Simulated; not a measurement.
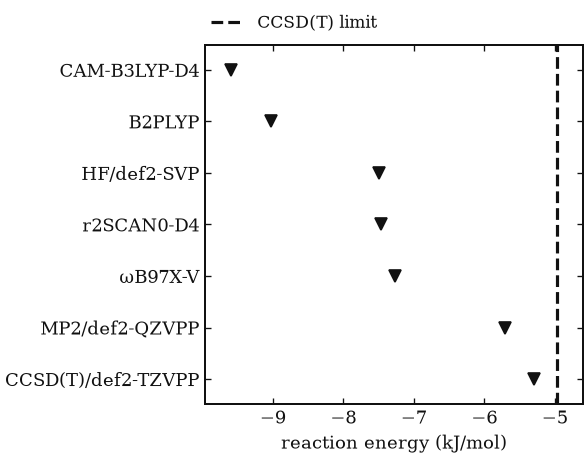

Electronic reaction energy of C₂H₁₀BNSi (CB(C)N[SiH3]) + C₂H₇NO (NCCO) → C₂H₉NOSi (OCCN[SiH3]) + C₂H₈BN (CB(C)N) (SMILES in brackets) at several levels (functionals in def2-TZVPP unless a basis is named), isolated molecules at PBE0-D4 triple-zeta geometries, minima by their frequencies, no zero-point or thermal terms. The line is frozen-core CCSD(T) at the basis limit (MP2 extrapolated from triple and quadruple zeta, plus CCSD(T) less MP2 in a smaller set). B2PLYP holds a correlation term that converges slowly with the basis, so part of the distance to the limit is basis error. No dispersion term is added to B2PLYP. The distance of HF/def2-SVP, MP2/def2-QZVPP and CCSD(T)/def2-TZVPP to the limit includes basis error.

### Which level comes closest to the line (CCSD(T) limit), and which misses most?

Closest CCSD(T)/def2-TZVPP (−5.3 kJ/mol), against −5.0 kJ/mol; farthest CAM-B3LYP-D4 (−9.6 kJ/mol).

### Give the values.

```
             level  kJ/mol  less CCSD(T) limit
      CAM-B3LYP-D4    −9.6                −4.6
            B2PLYP    −9.0                −4.0
       HF/def2-SVP    −7.5                −2.5
        r2SCAN0-D4    −7.5                −2.5
           ωB97X-V    −7.3                −2.3
    MP2/def2-QZVPP    −5.7                −0.7
CCSD(T)/def2-TZVPP    −5.3                −0.3
     CCSD(T) limit    −5.0                 0.0
```

Note: one conformer of each flexible molecule.
